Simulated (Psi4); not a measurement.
# GeNH$_{3}$S: geometry relaxation

- system: GeNH$_{3}$S, SMILES [NH2][Ge][SH]
- method: PBE0/def2-TZVP, RKS, dispersion D4 (Psi4 1.11)

The geometry comes from this level: own PBE0/def2-TZVP.

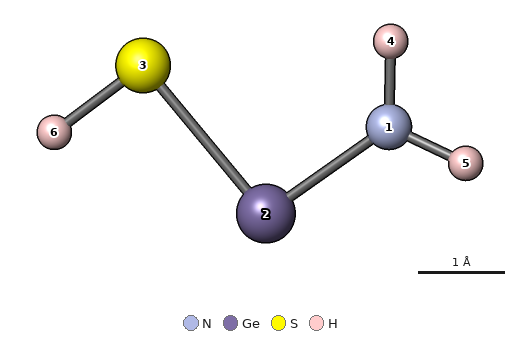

*The structure as given in the input (ball-and-stick view, seen at a tilt; atoms are numbered from 1 in the order of the input). Sticks mark near contacts.*

Bond lengths as drawn: Ge–N 1.82 Å, Ge–S 2.26 Å, H–N 1.01 Å and H–S 1.34 Å.

**Input file (geh3ns.dat)**
```
memory 3.3 GB

molecule system {
  0 1
  N     -0.908070     0.250140    -0.878730
  Ge     0.399830    -0.923190    -0.413830
  S      1.027600     0.194730     1.441320
  H     -1.170270     1.089320    -0.385380
  H     -1.462500     0.098890    -1.705670
  H      1.984020    -0.693660     1.751490
  units angstrom
  symmetry c1
}

set basis def2-TZVP
set reference rks
set scf_type df
set geom_maxiter 50
set max_force_g_convergence 0.0002

e = opt('pbe0-d4')
```

Launch command:
```bash
psi4 geh3ns.dat geh3ns.out -n 2
```

**Log**
```
Psi4 1.11 release

gradient() will perform analytic gradient computation.

   => Loading Basis Set <=

    Name: DEF2-TZVP
    Role: ORBITAL
    Keyword: BASIS

   => PBE0-D4(BJ,EEQ)ATM: Empirical Dispersion <=

        a1 =       0.400856
        a2 =       5.029288
       alp =      16.000000
        s6 =       1.000000
        s8 =       1.200655
        s9 =       1.000000
        ga =       3.000000
        gc =       2.000000
        wf =       6.000000

         ---------------------------------------------------------
                                   SCF
                              RKS Reference
                        2 Threads,   3147 MiB Core
         ---------------------------------------------------------

  ==> Geometry <==

    Molecular point group: c1
    Full point group: C1

    Geometry (in Angstrom), charge = 0, multiplicity = 1:

       Center              X                  Y                   Z               Mass
    ------------   -----------------  -----------------  -----------------  -----------------
         N           -1.307035892602     0.722124357304    -0.901867414719    14.003074004430
         GE           0.000864107398    -0.451205642696    -0.436967414719    73.921177761000
         S            0.628634107398     0.666714357304     1.418182585281    31.972071174400
         H           -1.569235892602     1.561304357304    -0.408517414719     1.007825032230
         H           -1.861465892602     0.570874357304    -1.728807414719     1.007825032230
         H            1.585054107398    -0.221675642696     1.728352585281     1.007825032230

  Running in c1 symmetry.

  Rotational constants: A =      0.37694  B =      0.12419  C =      0.09342 [cm^-1]
  Rotational constants: A =  11300.29604  B =   3723.22536  C =   2800.51179 [MHz]
  Nuclear repulsion =  244.777791098910200

  Charge       = 0
  Multiplicity = 1
  Electrons    = 58
  Nalpha       = 29
  Nbeta        = 29

  ==> Algorithm <==

  SCF Algorithm Type is DF.
  DIIS enabled.
  MOM disabled.
  Fractional occupation disabled.
  Guess Type is SAD.
  Energy threshold   = 1.00e-08
  Density threshold  = 1.00e-08
  Integral threshold = 1.00e-12

  ==> Primary Basis <==

  Basis Set: DEF2-TZVP
    Blend: DEF2-TZVP
    Number of shells: 52
    Number of basis functions: 134
    Number of Cartesian functions: 151
    Spherical Harmonics?: true
    Max angular momentum: 3

  ==> DFT Potential <==

   => LibXC <=

    Version 7.1.2

   => Composite Functional: PBE0-D4BJEEQATM <=

    PBE0-d4bjeeqatm Hyb-GGA Exchange-Correlation Functional

    Deriv               =              1
    GGA                 =           TRUE
    Meta                =          FALSE

    Exchange Hybrid     =           TRUE
    MP2 Hybrid          =          FALSE

   => Exchange Functionals <=

    0.7500   Perdew, Burke & Ernzerhof

   => Exact (HF) Exchange <=

    0.2500               HF

   => Correlation Functionals <=

    1.0000   Perdew, Burke & Ernzerhof

   => LibXC Density Thresholds  <==

    XC_HYB_GGA_XC_PBEH:  1.00E-15

   => Molecular Quadrature <=

    Radial Scheme          =       TREUTLER
    Pruning Scheme         =           NONE
    Nuclear Scheme         =       TREUTLER

    Blocking Scheme        =         OCTREE
    BS radius alpha        =              1
    Pruning alpha          =              1
    Radial Points          =             75
    Spherical Points       =            302
    Total Points           =         129140
    Total Blocks           =           1027
    Max Points             =            256
    Max Functions          =            131
    Weights Tolerance      =       1.00E-15

   => Loading Basis Set <=

    Name: (DEF2-TZVP AUX)
    Role: JKFIT
    Keyword: DF_BASIS_SCF

  ==> Integral Setup <==

  DFHelper Memory: AOs need 0.075 GiB; user supplied 1.932 GiB.
  SCF_SUBTYPE=INCORE selected. In-core MEM_DF algorithm will be used.
  Using in-core AOs.

  ==> MemDFJK: Density-Fitted J/K Matrices <==

    J tasked:                   Yes
    K tasked:                   Yes
    wK tasked:                   No
    Memory [MiB]:              1978
    Algorithm:                 Core
    Schwarz Cutoff:           1E-12
    Mask sparsity (%):       2.5730
    Fitting Condition:        1E-10

   => Auxiliary Basis Set <=

  Basis Set: (DEF2-TZVP AUX)
    Blend: DEF2-UNIVERSAL-JKFIT
    Number of shells: 141
    Number of basis functions: 525
    Number of Cartesian functions: 679
    Spherical Harmonics?: true
    Max angular momentum: 5

  Cached 100.0% of DFT collocation blocks in 0.373 [GiB].

  Minimum eigenvalue in the overlap matrix is 2.2433423132E-03.
  Reciprocal condition number of the overlap matrix is 3.7341892779E-04.
    Using symmetric orthogonalization.

  ==> Pre-Iterations <==

  SCF Guess: Superposition of Atomic Densities via on-the-fly atomic UHF (no occupation information).

   -------------------------
    Irrep   Nso     Nmo
   -------------------------
     A        134     134
   -------------------------
    Total     134     134
   -------------------------

  ==> Iterations <==

                           Total Energy        Delta E     RMS |[F,P]|

   @DF-RKS iter SAD: -2527.67518634013641   -2.52768e+03   0.00000e+00
   @DF-RKS iter   1: -2529.69461259414720   -2.01943e+00   2.31461e-02 DIIS/ADIIS
   @DF-RKS iter   2: -2522.72880680410708    6.96581e+00   5.50481e-02 DIIS/ADIIS
   @DF-RKS iter   3: -2531.24478379827769   -8.51598e+00   6.87130e-03 DIIS/ADIIS
   @DF-RKS iter   4: -2531.35417949058683   -1.09396e-01   1.52669e-03 DIIS/ADIIS
   @DF-RKS iter   5: -2531.37041162153082   -1.62321e-02   6.47909e-04 DIIS/ADIIS
   @DF-RKS iter   6: -2531.37335363325201   -2.94201e-03   1.91363e-04 DIIS/ADIIS
   @DF-RKS iter   7: -2531.37378842828321   -4.34795e-04   3.79764e-05 DIIS
   @DF-RKS iter   8: -2531.37379902871635   -1.06004e-05   9.00943e-06 DIIS
   @DF-RKS iter   9: -2531.37379976464081   -7.35924e-07   1.96803e-06 DIIS
   @DF-RKS iter  10: -2531.37379980739615   -4.27553e-08   4.72255e-07 DIIS
   @DF-RKS iter  11: -2531.37379980991454   -2.51839e-09   1.22599e-07 DIIS
   @DF-RKS iter  12: -2531.37379981010008   -1.85537e-10   3.70940e-08 DIIS
   @DF-RKS iter  13: -2531.37379981011827   -1.81899e-11   6.58302e-09 DIIS
  Energy and wave function converged.

  ==> Post-Iterations <==

   Electrons on quadrature grid:
      Ntotal   =   57.9999994817 ; deviation = -5.183e-07

    Orbital Energies [Eh]
    ---------------------

    Doubly Occupied:

       1A   -399.100447     2A    -89.009019     3A    -49.915735
       4A    -44.397789     5A    -44.396248     6A    -44.394933
       7A    -14.380249     8A     -7.989674     9A     -6.283395
      10A     -5.925201    11A     -5.922019    12A     -5.919528
      13A     -4.441469    14A     -4.437052    15A     -4.432945
      16A     -1.237107    17A     -1.235318    18A     -1.232424
      19A     -1.231847    20A     -1.228158    21A     -0.874427
      22A     -0.734983    23A     -0.528196    24A     -0.515364
      25A     -0.400560    26A     -0.361377    27A     -0.309832
      28A     -0.264676    29A     -0.254912

    Virtual:

      30A     -0.054180    31A      0.006019    32A      0.031379
      33A      0.045672    34A      0.101967    35A      0.109125
      36A      0.195234    37A      0.205183    38A      0.208818
      39A      0.218586    40A      0.244941    41A      0.276124
      42A      0.280930    43A      0.302380    44A      0.323060
      45A      0.334833    46A      0.346822    47A      0.379786
      48A      0.403318    49A      0.411486    50A      0.438622
      51A      0.466800    52A      0.477485    53A      0.506183
      54A      0.512461    55A      0.542586    56A      0.574659
      57A      0.609185    58A      0.632749    59A      0.697443
      60A      0.848194    61A      0.868935    62A      0.881020
      63A      0.902043    64A      0.908162    65A      0.980560
      66A      1.055568    67A      1.080185    68A      1.097411
      69A      1.129423    70A      1.174233    71A      1.181724
      72A      1.284548    73A      1.316186    74A      1.363669
      75A      1.389389    76A      1.392052    77A      1.481676
      78A      1.499471    79A      1.517526    80A      1.521652
      81A      1.558288    82A      1.578500    83A      1.623388
      84A      1.645597    85A      1.716801    86A      1.721326
      87A      1.777755    88A      1.827662    89A      1.834747
      90A      1.866027    91A      1.912168    92A      1.926026
      93A      2.001056    94A      2.021867    95A      2.047346
      96A      2.197304    97A      2.199749    98A      2.209452
      99A      2.288219   100A      2.349574   101A      2.408955
     102A      2.425025   103A      2.590823   104A      2.619061
     105A      2.642105   106A      2.695896   107A      2.723967
     108A      2.753605   109A      2.855578   110A      2.929719
     111A      2.961121   112A      3.149905   113A      3.305929
     114A      3.737204   115A      4.070830   116A      4.130530
     117A      4.190264   118A      4.268446   119A      4.283889
     120A      4.463101   121A      4.604314   122A      4.707856
     123A      4.762534   124A      4.790347   125A      4.971462
     126A      5.024295   127A      5.302131   128A      5.704710
     129A      5.952592   130A      8.891984   131A      8.988416
     132A      9.158575   133A     18.783961   134A     31.800626

    Final Occupation by Irrep:
              A
    DOCC [    29 ]
    NA   [    29 ]
    NB   [    29 ]

  @DF-RKS Final Energy: -2531.37379981011827

   => Energetics <=

    Nuclear Repulsion Energy =            244.7777910989101997
    One-Electron Energy =               -4010.0561714413679510
    Two-Electron Energy =                1318.7186320337846155
    DFT Exchange-Correlation Energy =     -84.8099712602491280
    Empirical Dispersion Energy =          -0.0040802411959964
    VV10 Nonlocal Energy =                  0.0000000000000000
    Total Energy =                      -2531.3737998101182711

Computation Completed

Properties will be evaluated at   0.000000,   0.000000,   0.000000 [a0]

Properties computed using the SCF density matrix

 Multipole Moments:

 ------------------------------------------------------------------------------------
     Multipole            Electronic (a.u.)      Nuclear  (a.u.)        Total (a.u.)
 ------------------------------------------------------------------------------------

 L = 1.  Multiply by 2.5417464519 to convert [e a0] to [Debye]
 Dipole X            :          1.3797070           -1.7179534           -0.3382464
 Dipole Y            :         -6.1126394            6.0362061           -0.0764333
 Dipole Z            :         -4.2418699            3.7528448           -0.4890251
 Magnitude           :                                                    0.5994983

 ------------------------------------------------------------------------------------

	total time  =          5 seconds =       0.08 minutes

         ------------------------------------------------------------
                                   SCF GRAD
         ------------------------------------------------------------

  ==> Geometry <==

    Molecular point group: c1
    Full point group: C1

    Geometry (in Angstrom), charge = 0, multiplicity = 1:

       Center              X                  Y                   Z               Mass
    ------------   -----------------  -----------------  -----------------  -----------------
         N           -1.307035892602     0.722124357304    -0.901867414719    14.003074004430
         GE           0.000864107398    -0.451205642696    -0.436967414719    73.921177761000
         S            0.628634107398     0.666714357304     1.418182585281    31.972071174400
         H           -1.569235892602     1.561304357304    -0.408517414719     1.007825032230
         H           -1.861465892602     0.570874357304    -1.728807414719     1.007825032230
         H            1.585054107398    -0.221675642696     1.728352585281     1.007825032230

  Nuclear repulsion =  244.777791098910200

  ==> Basis Set <==

  Basis Set: DEF2-TZVP
    Blend: DEF2-TZVP
    Number of shells: 52
    Number of basis functions: 134
    Number of Cartesian functions: 151
    Spherical Harmonics?: true
    Max angular momentum: 3

  ==> DFJKGrad: Density-Fitted SCF Gradients <==

    Gradient:                    1
    J tasked:                  Yes
    K tasked:                  Yes
    wK tasked:                  No
    Integrals threads:           2
    Memory [MiB]:             2360
    Schwarz Cutoff:          1E-12
    Fitting Condition:       1E-10

   => Auxiliary Basis Set <=

  Basis Set: (DEF2-TZVP AUX)
    Blend: DEF2-UNIVERSAL-JKFIT
    Number of shells: 141
    Number of basis functions: 525
    Number of Cartesian functions: 679
    Spherical Harmonics?: true
    Max angular momentum: 5

  ==> DFT Potential <==

   => LibXC <=

    Version 7.1.2

   => Composite Functional: PBE0-D4BJEEQATM <=

    PBE0-d4bjeeqatm Hyb-GGA Exchange-Correlation Functional

    Deriv               =              1
    GGA                 =           TRUE
    Meta                =          FALSE

    Exchange Hybrid     =           TRUE
    MP2 Hybrid          =          FALSE

   => Exchange Functionals <=

    0.7500   Perdew, Burke & Ernzerhof

   => Exact (HF) Exchange <=

    0.2500               HF

   => Correlation Functionals <=

    1.0000   Perdew, Burke & Ernzerhof

   => LibXC Density Thresholds  <==

    XC_HYB_GGA_XC_PBEH:  1.00E-15

   => Molecular Quadrature <=

    Radial Scheme          =       TREUTLER
    Pruning Scheme         =           NONE
    Nuclear Scheme         =       TREUTLER

    Blocking Scheme        =         OCTREE
    BS radius alpha        =              1
    Pruning alpha          =              1
    Radial Points          =             75
    Spherical Points       =            302
    Total Points           =         129140
    Total Blocks           =           1027
    Max Points             =            256
    Max Functions          =            131
    Weights Tolerance      =       1.00E-15

  -Total Gradient:
     Atom            X                  Y                   Z
    ------   -----------------  -----------------  -----------------
       1        0.000080016783    -0.000060344395     0.000037024472
       2       -0.000006782291     0.000012922908     0.000009622328
       3       -0.000018558876    -0.000001790431    -0.000024576610
       4       -0.000042683145     0.000037173936    -0.000012488309
       5       -0.000006459769    -0.000025205220    -0.000036144469
       6        0.000003334345    -0.000029570476    -0.000027363786

	total time  =          1 seconds =       0.02 minutes

    			-----------------------------------------

    			 OPTKING 3.0: for geometry optimizations

    			        with contributions from

    			-----------------------------------------

	                            ===> Fragment 1 <==

	 Z (Atomic Numbers)          Masses                          Geom
	       7.000000            14.003074         -2.46993987  1.36461726 -1.70428242
	      32.000000            73.921178          0.00163293 -0.85265509 -0.82574874
	      16.000000            31.972071          1.18794630  1.25990754  2.67997668
	       1.000000             1.007825         -2.96542606  2.95043763 -0.77198603
	       1.000000             1.007825         -3.51766073  1.07879619 -3.26697254
	       1.000000             1.007825          2.99531816 -0.41890625  3.26611303

	 - Coordinate -           - BOHR/RAD -       - ANG/DEG -
	 R(1,2)           =         3.434646           1.817536
	 R(1,4)           =         1.905127           1.008150
	 R(1,5)           =         1.903001           1.007025
	 R(2,3)           =         4.261499           2.255088
	 R(3,6)           =         2.535461           1.341708
	 B(1,2,3)         =         1.661640          95.204975
	 B(2,1,4)         =         2.213478         126.822959
	 B(2,1,5)         =         2.105132         120.615156
	 B(2,3,6)         =         1.631208          93.461335
	 B(4,1,5)         =         1.964575         112.561885
	 D(1,2,3,6)       =        -3.141470        -179.992961
	 D(3,2,1,4)       =        -0.000153          -0.008791
	 D(3,2,1,5)       =         3.141486         179.993866

	        --- Internal Coordinate Step in ANG or DEG, aJ/ANG or AJ/DEG ---
	-------------------------------------------------------------------------------
	           Coordinate      Previous         Force          Change          New
	           ----------      --------        ------          ------        ------
	               R(1,2)       1.81754        0.00024        0.00006       1.81760
	               R(1,4)       1.00815       -0.00043       -0.00006       1.00809
	               R(1,5)       1.00702       -0.00023       -0.00003       1.00699
	               R(2,3)       2.25509        0.00035        0.00014       2.25522
	               R(3,6)       1.34171       -0.00010       -0.00002       1.34168
	             B(1,2,3)      95.20498       -0.00000       -0.00910      95.19587
	             B(2,1,4)     126.82296       -0.00000       -0.02067     126.80229
	             B(2,1,5)     120.61516        0.00000        0.01356     120.62871
	             B(2,3,6)      93.46133        0.00001        0.02542      93.48676
	             B(4,1,5)     112.56188        0.00000        0.00711     112.56900
	           D(1,2,3,6)    -179.99296       -0.00000       -0.13227    -180.12523
	           D(3,2,1,4)      -0.00879        0.00000        0.01217       0.00337
	           D(3,2,1,5)     179.99387        0.00000        0.01307     180.00694
	-------------------------------------------------------------------------------

	                                 ==> Convergence Check <==

	Measures of convergence in internal coordinates in au.

	Criteria marked as inactive (o), active & met (*), and active & unmet ( ).

	----------------------------------------------------------------------------------------------~
	   Step    Total Energy     Delta E     Max Force     RMS Force      Max Disp      RMS Disp   ~
	----------------------------------------------------------------------------------------------~
	  Convergence Criteria              o    2.00e-04 *             o             o             o~
	----------------------------------------------------------------------------------------------~
	     1   -2531.37379981   -2.53e+03 o    7.10e-05 *    3.73e-05 o    2.31e-03 o    6.76e-04 o  ~
	----------------------------------------------------------------------------------------------

Next Geometry in Ang
	Fragment 1 (Ang)

	    N  -1.3071095436   0.7220497967  -0.9019499732
	   Ge   0.0014274448  -0.4509346975  -0.4377286866
	    S   0.6292914820   0.6672094339   1.4174203762
	    H  -1.5690356449   1.5610265952  -0.4082304409
	    H  -1.8620336472   0.5708444119  -1.7285278195
	    H   1.5842745532  -0.2220593963   1.7293920556

    Final optimized geometry and variables:
    Molecular point group: c1
    Full point group: C1

    Geometry (in Angstrom), charge = 0, multiplicity = 1:

    N           -1.307035892602     0.722124357304    -0.901867414719
    GE           0.000864107398    -0.451205642696    -0.436967414719
    S            0.628634107398     0.666714357304     1.418182585281
    H           -1.569235892602     1.561304357304    -0.408517414719
    H           -1.861465892602     0.570874357304    -1.728807414719
    H            1.585054107398    -0.221675642696     1.728352585281

    Psi4 run time: 0:00:06.05
```

**Standard output**
```
Optimizer: Optimization complete!
```

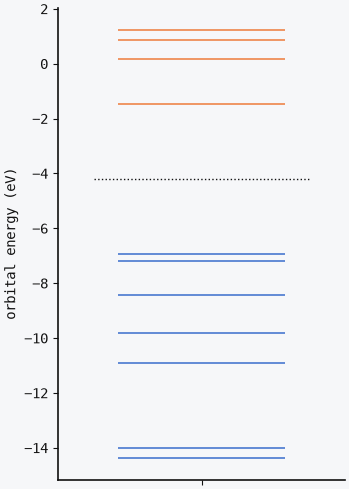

*Orbital energies near the frontier; the dotted line parts filled from empty levels, and levels within 0.02 eV of each other stand side by side.*

Highest filled −6.94 eV, lowest empty −1.47 eV, 5.47 eV apart.

**Key numbers**

```tsv
quantity	value
outcome	converged
total energy	−2531.373800 hartree
dispersion energy	−0.004080 hartree
basis functions	134
HOMO	−6.94 eV
LUMO	−1.47 eV
dipole moment	1.52 D
hardware	2 threads of Intel Xeon (Granite Rapids), 64 GiB of memory available, shared host
wall time	7.2 s (CPU time 16 s)
peak memory	0.75 GiB
```
